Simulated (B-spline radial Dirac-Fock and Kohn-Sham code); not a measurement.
Pa²⁺. The calculation used a Dirac–Hartree–Slater potential; 1 + βP₂(cos θ) + (δ + γ cos²θ) sin θ cos φ with E1 and E1–E2 terms (a B-spline radial code). Open shells are averaged over j.

What should this plot look like? Angular distribution of photoelectrons from O2 (5p1/2) in the plane of the polarisation E (up) and the photon direction k (right), relative to an isotropic one.

At 530 eV, β = 0.032, γ = −0.024 and δ = 0.071. At 1.12 keV, β = 1.150, γ = 0.576 and δ = 0.013. At 12.0 keV, β = 1.641, γ = 0.430 and δ = −0.004. At 12.0 keV the emission 45° forward of E is 1.2 times that 45° backward, and the lobe peaks 5.0° from E towards k.

The computed plot:

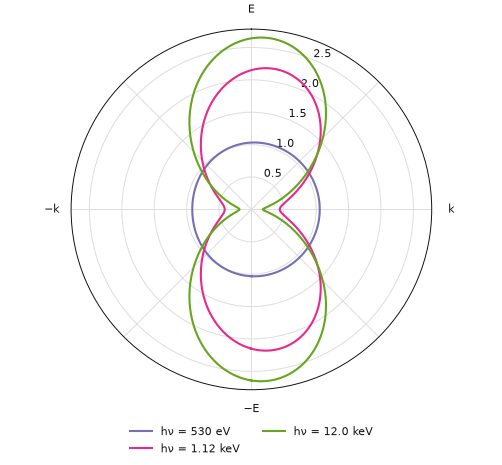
